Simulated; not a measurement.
Geometry relaxation, with input and output: BNH4ClF

- system: BNH4ClF
- method: RKS PBE0/def2-SVP

The input holds or restrains some coordinates. It belongs to a series of runs on one base structure; here: pulled along the bonds that form and break, towards end B.

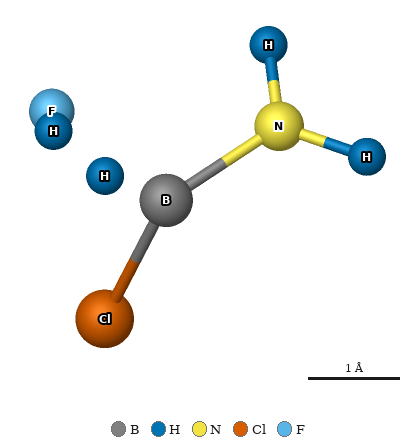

**Figure 1.** The structure as given in the input (ball-and-stick view, seen at an oblique angle). Bond lengths as drawn: B–Cl 1.86 Å, B–N 1.55 Å and H–N 1.06 Å.

Results in brief

```json
{"quantity": "outcome", "value": "converged under the restraints of the input"}
{"quantity": "total energy", "value": "−17457.1679 eV"}
{"quantity": "mean-field energy", "value": "−17457.1679 eV"}
{"quantity": "largest force (length of the vector) at the end, held atoms and coordinates included", "value": "1.799 eV/Å"}
{"quantity": "hardware", "value": "1 thread of Intel Xeon @ 2.50GHz (Skylake/Cascade Lake), 32 GiB of memory available, shared host"}
{"quantity": "wall time", "value": "35 s"}
{"quantity": "peak memory", "value": "0.17 GiB"}
```

Input file
```yaml
crystal:
  periodic: [false, false, false]
  atoms:
    - { symbol: B, position_ang: [0.0, 0.0, 0.0] }
    - { symbol: H, position_ang: [0.0, 0.0, 1.54] }
    - { symbol: "N", position_ang: [1.3423, 0.0, -0.775] }
    - { symbol: H, position_ang: [1.8089, -0.9179, -1.0268] }
    - { symbol: H, position_ang: [1.7937, 0.9179, -1.0532] }
    - { symbol: Cl, position_ang: [-1.6108, 0.0, -0.93] }
    - { symbol: F, position_ang: [-0.2026, 1.5239, 0.5108] }
    - { symbol: H, position_ang: [-0.1143, 0.86, 1.4996] }
basis:
  gaussian: { orbitals: def2-SVP }
hamiltonian:
  xc: pbe0
relax:
  f_tol: 0.15
  max_steps: 25
  restrain:
    - { distance: [0, 6], at: 1.32, k: 30.0 }
    - { distance: [7, 1], at: 0.66, k: 30.0 }
    - { distance: [0, 1], at: 2.39, k: 30.0 }
    - { distance: [7, 6], at: 2.12, k: 30.0 }
```

Run as:
```bash
dft run input.yaml --threads 1 --pin off --max-ram 2048MiB --backend cpu --events-out ev --progress --plain --runs-dir out
```

What the program printed
```
The last accepted step is kept in [file] (removed where the run ends without a failure and the disk answers)
Engine: dft, x86_64-unknown-linux-gnu
Functional definition: PBE0
  parameter a = 0.25
  parameter kappa = 0.804
  parameter beta = 0.06672455060314922
  exchange = (1 - a)*pbe_x(kappa = kappa, mu = beta*pi^2/3) + a*exact_x
  correlation = pbe_c(beta = beta)
864 factors; integrals over basis functions are off by at most 3.2e-4 eV
mean field evaluation 1: about -17448.1749 eV, gradient 5.0e1 eV
mean field evaluation 2: about -17436.7790 eV, gradient 8.4e1 eV
mean field evaluation 4: about -17452.9224 eV, gradient 3.8e0 eV
mean field evaluation 8: about -17452.9913 eV, gradient 4.5e-1 eV
mean field evaluation 16: about -17452.9918 eV, gradient 9.0e-5 eV
mean field -17452.99184607 eV, -641.3856202805 hartree, gradient 2.4e-5 eV, S^2 0.000000; 0 other end points of the search recorded, 0 dependent functions left out
the calculation of the forces begins
reference -17452.99186816 eV, -641.3856210919 hartree; 21, 21 occupied and 59, 59 virtual orbitals, 864 factors
relax step   1: F+E_penalty+E_count = -17452.99184607 eV  Δ(F+E_penalty+E_count) = +0.000e0 eV  max|allowed force component| = 3.915e0 eV/Å  E_restraint = 25.69372597 eV  max|allowed force component, restraints' pulls added| = 2.659e1 eV/Å  Δτ_max = 0.0000 Å  (28 SCF iters, accepted)
  distance B 0 - F 6 = 1.6199 Å
  distance H 7 - H 1 = 0.8685 Å
  distance B 0 - H 1 = 1.5400 Å
  distance H 7 - F 6 = 1.1943 Å
these checks for a lower state are left out or cut short: starts, cluster_reference, orbital_swaps, neighbouring_geometries, increment
864 factors; integrals over basis functions are off by at most 5.5e-4 eV
mean field -17454.33275094 eV, -641.4348976255 hartree, gradient 2.0e-5 eV, S^2 0.000000; 0 other end points of the search recorded, 0 dependent functions left out
[... from here on the field's lines of each further geometry are left out, up to the last ...]
relax step   2: F+E_penalty+E_count = -17454.33275094 eV  Δ(F+E_penalty+E_count) = -1.341e0 eV  max|allowed force component| = 5.342e0 eV/Å  E_restraint = 10.60614521 eV  max|allowed force component, restraints' pulls added| = 1.956e1 eV/Å  Δτ_max = 0.1949 Å  (35 SCF iters, accepted)
relax step   3: F+E_penalty+E_count = -17455.69276314 eV  Δ(F+E_penalty+E_count) = -1.360e0 eV  max|allowed force component| = 3.698e0 eV/Å  E_restraint = 2.20157487 eV  max|allowed force component, restraints' pulls added| = 9.182e0 eV/Å  Δτ_max = 0.1950 Å  (35 SCF iters, accepted)
relax step   4: F+E_penalty+E_count = -17456.54621973 eV  Δ(F+E_penalty+E_count) = -8.535e-1 eV  max|allowed force component| = 1.895e0 eV/Å  E_restraint = 0.07246681 eV  max|allowed force component, restraints' pulls added| = 2.397e0 eV/Å  Δτ_max = 0.1946 Å  (27 SCF iters, accepted)
relax step   5: F+E_penalty+E_count = -17456.93435211 eV  Δ(F+E_penalty+E_count) = -3.881e-1 eV  max|allowed force component| = 1.496e0 eV/Å  E_restraint = 0.08906649 eV  max|allowed force component, restraints' pulls added| = 1.653e0 eV/Å  Δτ_max = 0.1946 Å  (28 SCF iters, accepted)
relax step   6: F+E_penalty+E_count = -17457.07125063 eV  Δ(F+E_penalty+E_count) = -1.369e-1 eV  max|allowed force component| = 1.650e0 eV/Å  E_restraint = 0.10012917 eV  max|allowed force component, restraints' pulls added| = 1.650e0 eV/Å  Δτ_max = 0.1936 Å  (28 SCF iters, accepted)
relax step   7: F+E_penalty+E_count = -17457.11558258 eV  Δ(F+E_penalty+E_count) = -4.433e-2 eV  max|allowed force component| = 1.687e0 eV/Å  E_restraint = 0.06024939 eV  max|allowed force component, restraints' pulls added| = 1.085e0 eV/Å  Δτ_max = 0.0917 Å  (29 SCF iters, accepted)
relax step   8: F+E_penalty+E_count = -17457.15946631 eV  Δ(F+E_penalty+E_count) = -4.388e-2 eV  max|allowed force component| = 1.749e0 eV/Å  E_restraint = 0.05479104 eV  max|allowed force component, restraints' pulls added| = 4.605e-1 eV/Å  Δτ_max = 0.0886 Å  (29 SCF iters, accepted)
the calculation of the forces begins
reference -17457.16789439 eV, -641.5390872255 hartree; 21, 21 occupied and 59, 59 virtual orbitals, 864 factors
relax step   9: F+E_penalty+E_count = -17457.16787372 eV  Δ(F+E_penalty+E_count) = -8.407e-3 eV  max|allowed force component| = 1.752e0 eV/Å  E_restraint = 0.05208820 eV  max|allowed force component, restraints' pulls added| = 8.079e-2 eV/Å  Δτ_max = 0.0523 Å  (29 SCF iters, accepted)
```

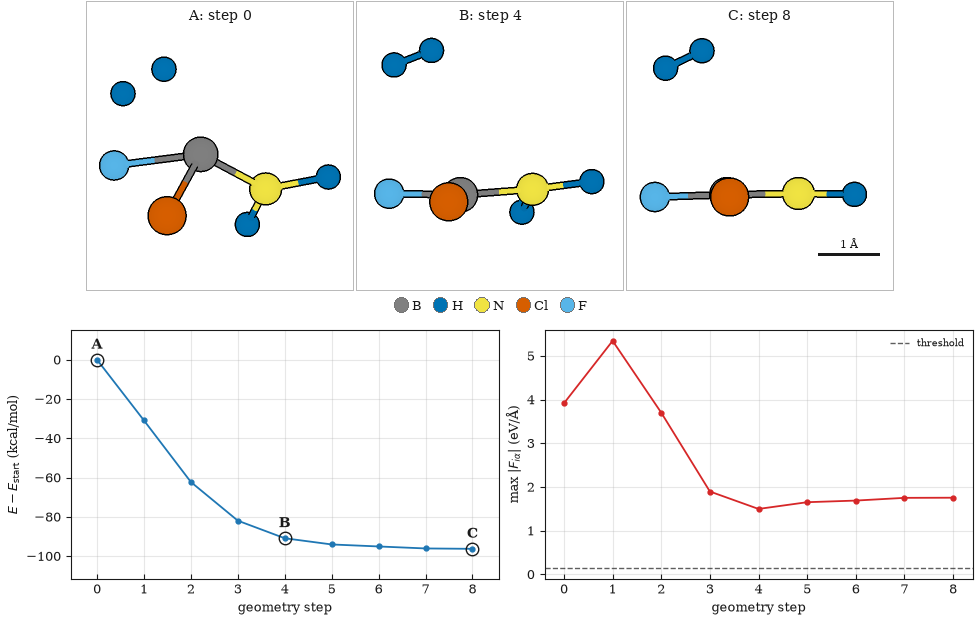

**Figure 2.** Frames of the restrained relaxation (ball-and-stick view, seen at a tilt) above the curves, on which the letters mark them (the first geometry is step 0 here and step 1 in the log).

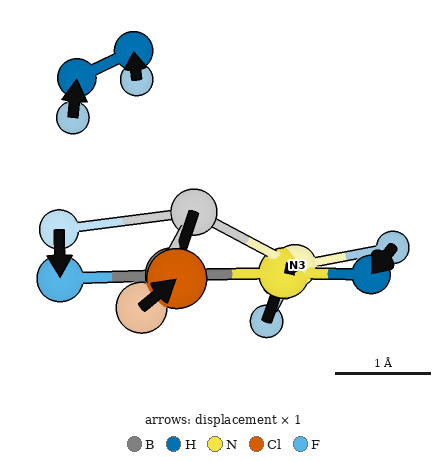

**Figure 3.** Start (faint) and end (solid) with the displacements as black arrows, at true length (ball-and-stick view, seen at a tilt). The two geometries are laid on each other by the best rigid fit. The largest move after the best rigid fit is that of B1, 0.73 Å. By element the largest moves are B 0.73 Å, H 0.56 Å, F 0.52 Å, Cl 0.49 Å, N 0.14 Å. Among the contacts that change: B1–F7 1.620 → 1.326 Å, B1–N3 1.550 → 1.392 Å, H2–H8 0.869 → 0.717 Å, B1–Cl6 1.860 → 1.774 Å. Among the angles that change: Cl6–B1–F7 92.8° → 118.2°, N3–B1–F7 105.4° → 120.6°, H4–N3–H5 120.0° → 114.7°. After 8 geometry steps the energy has fallen by 96.3 kcal/mol. Largest force component: 3.9 eV/Å at the start, 1.8 eV/Å at the end. (Atoms are counted from 1 in the order of the input.)

```
  distance B 0 - F 6 = 1.3264 Å
  distance H 7 - H 1 = 0.7171 Å
  distance B 0 - H 1 = 2.3990 Å
  distance H 7 - F 6 = 2.1295 Å
864 factors; integrals over basis functions are off by at most 4.4e-4 eV
mean field -17457.16787372 eV, -641.5390864660 hartree, gradient 1.4e-5 eV, S^2 0.000000; 1 other end points of the search recorded, 0 dependent functions left out
the calculation of the forces begins
reference -17457.16789439 eV, -641.5390872255 hartree; 21, 21 occupied and 59, 59 virtual orbitals, 864 factors
Total energy: -17457.16789439 eV, -641.5390872255 hartree
Atom 0 at    -0.029724     0.542468    -0.484896 Å, force     0.040752    -0.141788    -0.283381 eV/Å
Atom 1 at     0.055076    -0.047752     1.838795 Å, force     0.344172    -1.752464     0.215162 eV/Å
Atom 2 at     1.249468     0.090844    -0.794768 Å, force    -0.011531    -0.062268    -0.072735 eV/Å
Atom 3 at     1.422247    -0.805406    -1.226645 Å, force    -0.019399    -0.009433     0.014206 eV/Å
Atom 4 at     2.077930     0.647088    -0.627744 Å, force    -0.050651     0.028543     0.021612 eV/Å
Atom 5 at    -1.461408    -0.450163    -0.820682 Å, force     0.080792     0.027485    -0.008986 eV/Å
Atom 6 at    -0.212390     1.751200     0.029912 Å, force    -0.065146     0.368451    -0.163330 eV/Å
Atom 7 at    -0.083998     0.655622     1.851427 Å, force    -0.318988     1.541474     0.277451 eV/Å
Dipole moment:     0.578097    -0.157693    -0.099757 e Å
```

Trajectory as extended XYZ (Å, eV, eV/Å), 9 frames, from step=1 to step=9
```
8
Properties=species:S:1:pos:R:3:forces:R:3 step=1 energy=-17452.99185
B     0.0000    0.0000    0.0000    1.5237   3.9147  -1.9561
H     0.0000    0.0000    1.5400    0.2581  -3.4384   0.0974
N     1.3423    0.0000   -0.7750   -1.7227  -1.2352   1.5518
H     1.8089   -0.9179   -1.0268   -0.7161   1.9821   0.2020
H     1.7937    0.9179   -1.0532   -0.7775  -1.8094   0.7318
Cl   -1.6108    0.0000   -0.9300    0.8880  -1.5969   0.8609
F    -0.2026    1.5239    0.5108    0.6764   1.6078  -0.7606
H    -0.1143    0.8600    1.4996   -0.1298   0.5754  -0.7272
8
Properties=species:S:1:pos:R:3:forces:R:3 step=2 energy=-17454.33275
B     0.0016    0.1174   -0.1512    0.8029   5.3424  -1.9548
H    -0.0009   -0.0162    1.7343    0.0926  -1.1635   0.7053
N     1.3422   -0.0031   -0.7741   -1.7776  -0.9401   1.2397
H     1.8001   -0.9025   -1.0246   -0.5377   1.2834  -0.0131
H     1.7907    0.8980   -1.0469   -0.3417  -1.2095   0.6719
Cl   -1.6235   -0.0244   -0.9387    0.6196  -1.7769   0.5590
F    -0.1924    1.5619    0.3570    1.1006  -0.8715  -1.6148
H    -0.1006    0.7527    1.6097    0.0414  -0.6643   0.4069
8
Properties=species:S:1:pos:R:3:forces:R:3 step=3 energy=-17455.69276
B     0.0018    0.2582   -0.2861    0.1728   3.6985  -1.5304
H    -0.0022   -0.0308    1.8646    0.3980  -3.1608   0.9375
N     1.3293   -0.0070   -0.7655   -0.9071  -0.2006   0.5397
H     1.7887   -0.8909   -1.0234   -0.5767   0.8429  -0.0322
H     1.7884    0.8816   -1.0370    0.0006  -1.0172   0.5373
Cl   -1.6227   -0.0546   -0.9352    0.0514  -1.7810   0.1143
F    -0.1737    1.5773    0.1904    1.2206  -0.8108  -0.5673
H    -0.0924    0.6502    1.7576   -0.3596   2.4290   0.0012
8
Properties=species:S:1:pos:R:3:forces:R:3 step=4 energy=-17456.54622
B    -0.0039    0.4010   -0.4183   -0.1362  -0.2836  -1.2876
H    -0.0002   -0.0862    1.9251    0.2595  -1.8946   0.3293
N     1.3116    0.0010   -0.7584   -0.5911   0.2946   0.0515
H     1.7493   -0.8758   -1.0262   -0.5124   0.2990  -0.1416
H     1.8126    0.8557   -1.0150    0.4329  -0.5763   0.3642
Cl   -1.6287   -0.1416   -0.9272    0.4394  -0.9788   0.1261
F    -0.1213    1.6083    0.0777    0.3684   1.5509   0.3696
H    -0.1023    0.6216    1.9076   -0.2605   1.5888   0.1885
8
Properties=species:S:1:pos:R:3:forces:R:3 step=5 energy=-17456.93435
B    -0.0177    0.4940   -0.5070    0.1297   0.2665   0.5083
H     0.0047   -0.0969    1.8345    0.2516  -1.4956   0.1508
N     1.2802    0.0147   -0.7683   -0.0807   1.3564  -0.2251
H     1.6377   -0.8813   -1.0724   -0.3698   0.1377  -0.1677
H     1.9213    0.8191   -0.8887   -0.0853  -1.0109   0.3443
Cl   -1.5689   -0.2880   -0.8137    0.2191  -0.3245  -0.1001
F    -0.1179    1.7108    0.0748    0.1761  -0.1690  -0.8513
H    -0.1222    0.6115    1.9062   -0.2407   1.2394   0.3408
8
Properties=species:S:1:pos:R:3:forces:R:3 step=6 energy=-17457.07125
B    -0.0271    0.5098   -0.4656    0.2188   0.0732  -0.4337
H     0.0136   -0.0975    1.8612    0.1868  -1.2063   0.2612
N     1.2489    0.0294   -0.7854    1.0134   1.6498   0.1992
H     1.5455   -0.8557   -1.1872   -0.2843   0.3284   0.1224
H     1.9905    0.7845   -0.7112   -1.0154  -1.6315  -0.1399
Cl   -1.5270   -0.3735   -0.7731    0.1017  -0.0855   0.0553
F    -0.1247    1.7652    0.0010   -0.0412  -0.1806  -0.2632
H    -0.1024    0.6216    1.8258   -0.1797   1.0525   0.1988
8
Properties=species:S:1:pos:R:3:forces:R:3 step=7 energy=-17457.11558
B    -0.0301    0.5184   -0.4979    0.0364  -0.1089  -0.1139
H     0.0182   -0.0664    1.8335    0.2509  -1.6870   0.2262
N     1.2422    0.0460   -0.8067    0.8839   1.0850   0.1988
H     1.5219   -0.8321   -1.2240   -0.2032   0.1191   0.0621
H     2.0064    0.7332   -0.6370   -0.6696  -1.0114  -0.2611
Cl   -1.5108   -0.4036   -0.7639    0.0040  -0.0867  -0.0901
F    -0.1422    1.7441    0.0173   -0.0742   0.2050  -0.2927
H    -0.0884    0.6443    1.8441   -0.2282   1.4849   0.2708
8
Properties=species:S:1:pos:R:3:forces:R:3 step=8 energy=-17457.15947
B    -0.0342    0.5202   -0.4860   -0.0218  -0.0580  -0.3848
H     0.0504   -0.0402    1.8491    0.2816  -1.7493   0.2006
N     1.2404    0.0664   -0.8037    0.4241   0.4605   0.1639
H     1.4647   -0.8166   -1.2363   -0.0855  -0.0282  -0.0007
H     2.0375    0.6786   -0.6176   -0.2688  -0.3661  -0.1055
Cl   -1.4817   -0.4251   -0.8448   -0.0531  -0.1175   0.0007
F    -0.1979    1.7324    0.0326   -0.0182   0.3342  -0.1571
H    -0.0619    0.6682    1.8721   -0.2583   1.5243   0.2828
8
Properties=species:S:1:pos:R:3:forces:R:3 step=9 energy=-17457.16787
B    -0.0297    0.5425   -0.4849    0.0408  -0.1418  -0.2834
H     0.0551   -0.0478    1.8388    0.3442  -1.7525   0.2152
N     1.2495    0.0908   -0.7948   -0.0115  -0.0623  -0.0727
H     1.4222   -0.8054   -1.2266   -0.0194  -0.0094   0.0142
H     2.0779    0.6471   -0.6277   -0.0507   0.0285   0.0216
Cl   -1.4614   -0.4502   -0.8207    0.0808   0.0275  -0.0090
F    -0.2124    1.7512    0.0299   -0.0651   0.3685  -0.1633
H    -0.0840    0.6556    1.8514   -0.3190   1.5415   0.2775
```
